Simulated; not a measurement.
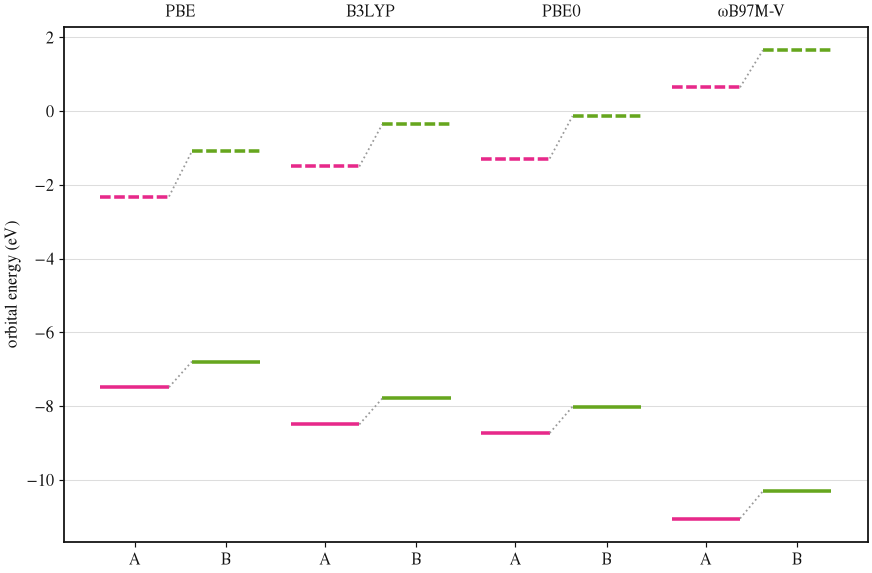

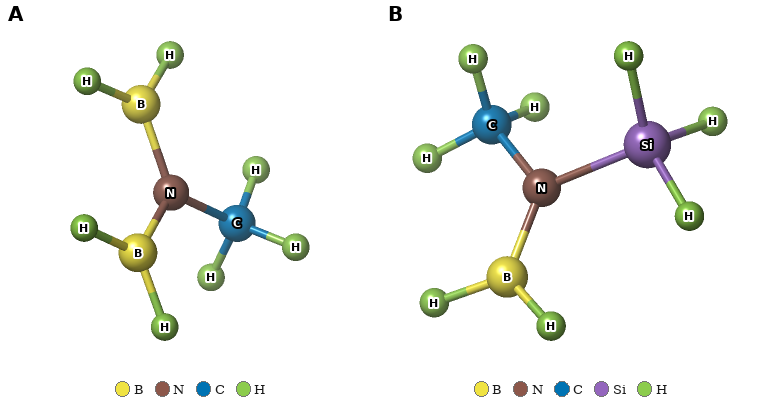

One change: A, CH₇B₂N (SMILES BN(B)C), becomes B, CH₈BNSi (SMILES BN(C)[SiH3]). BH₂ on N is replaced by SiH₃. HOMO (solid) and LUMO (dashed) computed in def2-TZVPP at PBE0-D4/def2-TZVP geometries, both minima by their frequencies, gas phase. Empty levels above zero depend strongly on the basis.

What does the change do to HOMO and LUMO?

Answer. PBE: the HOMO rises by 0.69 eV, the LUMO rises by 1.22 eV, and the separation goes from 5.17 to 5.70 eV. B3LYP: the HOMO rises by 0.70 eV, the LUMO rises by 1.14 eV, and the separation goes from 7.00 to 7.43 eV. PBE0: the HOMO rises by 0.72 eV, the LUMO rises by 1.15 eV, and the separation goes from 7.45 to 7.88 eV. ωB97M-V: the HOMO rises by 0.74 eV, the LUMO rises by 1.01 eV, and the separation goes from 11.70 to 11.96 eV.

Do the functionals agree on the effect?

Answer. They agree on the direction for both levels; the HOMO shift lies between 0.69 and 0.74 eV and the LUMO shift between 1.01 and 1.22 eV, while the separations themselves differ by up to 6.5 eV between functionals.
